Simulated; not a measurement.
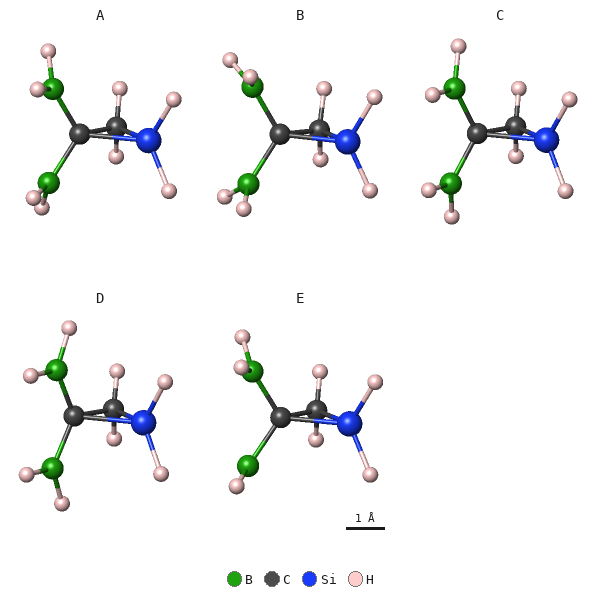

5 geometries from one relaxation of C$_{2}$H$_{8}$B$_{2}$Si, in shuffled order. A ball-and-stick model, seen at a tilt.

The run was meant to prepare an end point of a later path (hydrogen shift) calculation, from a guessed geometry; whether the relaxed structure still is that end point isn't judged here.

These are results of an electronic-structure code, RKS CAM-B3LYP/6-31G*, not measurements. (no spin polarisation; force threshold 0.02 eV/Å; at most 50 steps)

Order the frames from highest to lowest energy.

B, E, A, C, D. They are steps 0, 2, 3, 5, 12, at +1.267 eV, +0.435 eV, +0.244 eV, +0.053 eV relative to the last. The energy falls by 1.267 eV in 10 accepted moves (12 points after the start). The largest force component goes from 3.6 to 0.019 eV/Å. The line search rejected the trial steps at points 8, 10 of the run, counted from 0. The largest moves after the best rigid fit, 1.22 Å, are those of H atoms. By element the largest moves are H 1.22 Å, Si 0.28 Å, C 0.27 Å, B 0.17 Å. Near-neighbour distances that change, for instance: C–H 1.147 → 1.088 Å, B–H 1.247 → 1.195 Å, H–Si 1.422 → 1.473 Å, C–H 1.040 → 1.088 Å. Bond angles that change, for instance: C–Si–H 107.8° → 121.2°, B–C–Si 115.8° → 103.1°, B–C–Si 114.8° → 102.8°. The run took 24 s on 2 threads of AMD EPYC 9R45 96-Core Processor (Zen 5) (shared host), peak memory 0.25 GiB.
